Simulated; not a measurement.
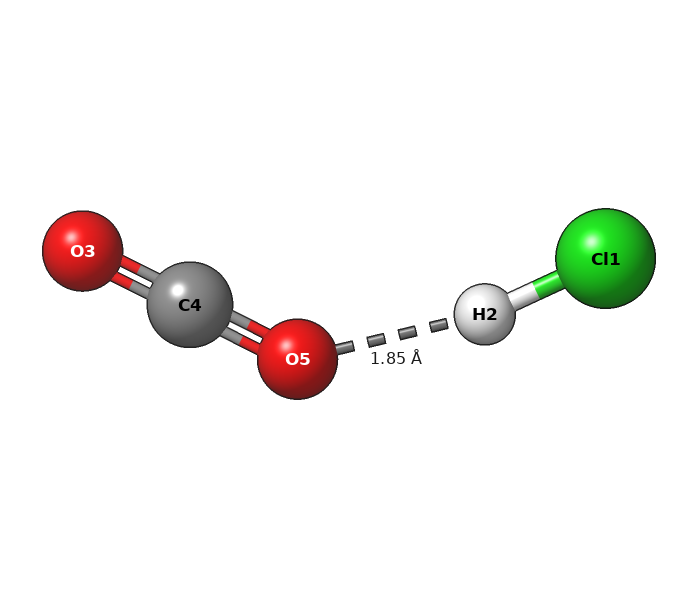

Two molecules or ions; the broken line marks their closest contact (measured against van der Waals radii). Geometry: a pair of rigid molecules at a changed separation. Program: an electronic-structure code.

Which two species are they?

Answer. HCl and CO2 (`Cl.O=C=O`).

Give the counterpoise-corrected interaction energy (kcal/mol, monomers kept as in the pair) with RHF-CCSD(T) (frozen core)/def2-TZVPPD; B3LYP-D4/def2-TZVPPD; PBE-D4/def2-TZVPPD; PBE0-D4/def2-TZVPPD; r2SCAN-D4/def2-TZVPPD.

```csv
level,interaction energy (kcal/mol)
RHF-CCSD(T) (frozen core)/def2-TZVPPD,−0.3
B3LYP-D4/def2-TZVPPD,−0.9
PBE-D4/def2-TZVPPD,−1.1
PBE0-D4/def2-TZVPPD,−1.0
r2SCAN-D4/def2-TZVPPD,−0.8
```

Cost: 15 timed runs behind this (inputs of 2 to 5 atoms) needed 1.1 to 45 s of wall time each (median 2.3 s), on 2 threads of Arm Neoverse V1. The hosts were shared, so the times are rough. The program was a development build.
